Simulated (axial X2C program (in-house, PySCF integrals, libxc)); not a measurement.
**Run report: GaMn, relativistic diatomic calculation**

System: GaMn, single determinant with Ω = 3.
Method: PBE0, two-component X2C with atomic mean-field Coulomb and Gaunt terms, Ga dyall-cv3z, Mn dyall-cv3z (cores contracted) (axial X2C program (in-house, PySCF integrals, libxc)).

## Input
```
{"zs": [31, 25], "q": 0, "bas": ["dyall-cv3z", "dyall-cv3z"], "levels": ["PBE0", "HF", "LDA"], "cc": true, "r0": 2.43, "thr": -1.0, "nmax": 90, "npts": 10, "nst": 2, "ntry": 6}
```

The line is the task of a batch: nuclear charges, charge, bases, the levels to run, a first guess of the distance and further settings. This report covers PBE0 with spin-orbit coupling. The log is that of the reference distance 2.663 Å, started from orbitals converged before.

The run was one of a batch that the task file lists, launched with:
```bash
python <driver script> task.json out
```

## Log
```
two-component X2C + atomic mean field  PBE0
basis functions 216  fitting functions 1223  grid points 5804
iter        total energy     max residual
   1      -3101.124584886     9.87e-05
   2      -3101.124584909     3.66e-05
   3      -3101.124584925     5.35e-05
   4      -3101.124584926     2.22e-05
   5      -3101.124584932     4.69e-06
converged
one-electron -4610.33733609  Coulomb 1484.38059593  exact exchange -31.44372785  xc functional -96.78186689  nuclear repulsion 154.00388226  atomic mean-field constant -0.94613230
```

## The points of the curve

| R (Å) | E (hartree) | dipole (D; origin at the first atom, positive when the second is positive) | highest filled (eV) | lowest empty (eV) |
| --- | --- | --- | --- | --- |
| 2.503 | −3101.123000 | 1.43 | −4.23 | −2.48 |
| 2.583 | −3101.124293 | 1.43 | −4.14 | −2.43 |
| 2.663 | −3101.124585 | 1.42 | −4.05 | −2.38 |
| 2.756 | −3101.124000 | 1.41 | −3.97 | −2.33 |
| 2.849 | −3101.122713 | 1.38 | −3.90 | −2.29 |

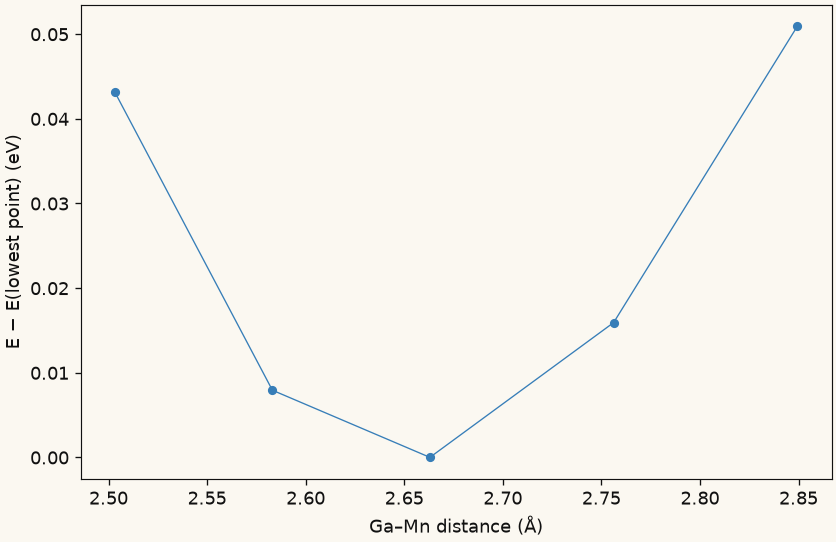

*Energy at 5 bond lengths, for one set of occupations held fixed; the line joins the points.*

A polynomial of degree 3 through 5 points gives rₑ = 2.651 Å, ωₑ = 171.4 cm⁻¹ and Bₑ = 0.07849 cm⁻¹. The minimum lies 0.77 eV below Ga + Mn, each computed as one determinant at the same level.

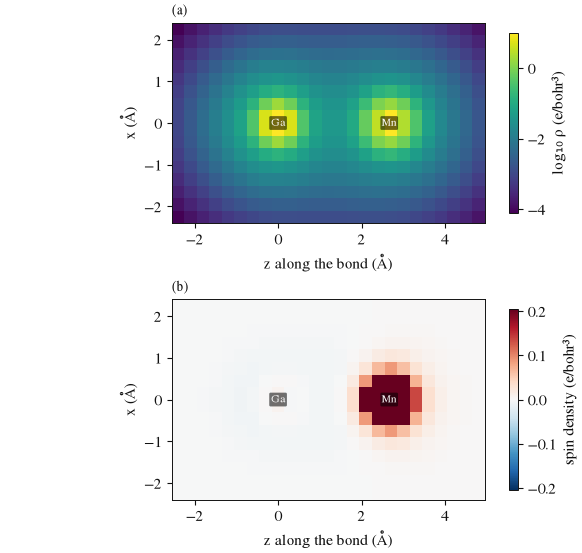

*(a) electron density on a logarithmic scale; (b) spin density, in a plane that holds the axis, at 2.66 Å, on points 0.3 Å apart (one half computed, the other mirrored); the structure near the nuclei is finer than these points.*

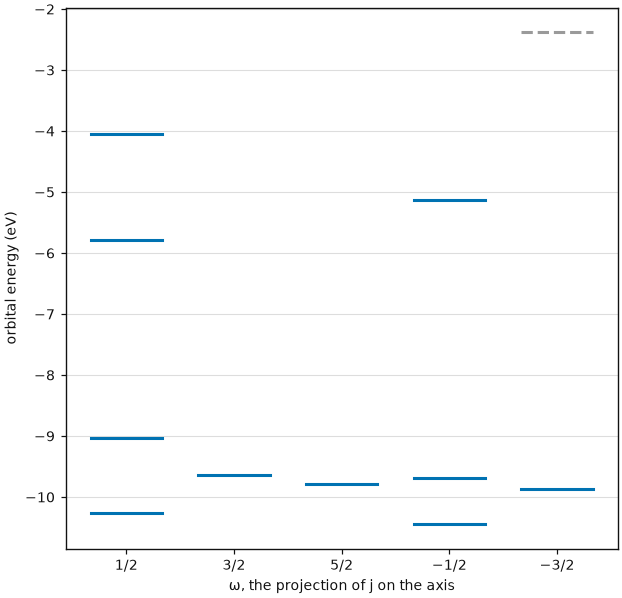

*Orbital energies near the frontier at 2.66 Å, filled (solid) and empty (dashed).*

The highest filled spinor (1/2; 60 % Ga p, 26 % Mn d) lies at −4.05 eV, the lowest empty one (−3/2; 64 % Ga p, 19 % Mn d) at −2.38 eV.

## Key numbers

- outcome: converged
- bond length rₑ: 2.651 Å
- ωₑ: 171.4 cm⁻¹
- energy at the minimum: −3101.12459 hartree
- depth below the fragments: 0.77 eV
- hardware: 1 thread of Intel Xeon (Sapphire Rapids), 16 GiB of memory available, shared host
- wall time: 6.7 s
- peak memory: 0.7 GiB

## Remarks

Caveats: 5 of the 10 points asked for were kept.
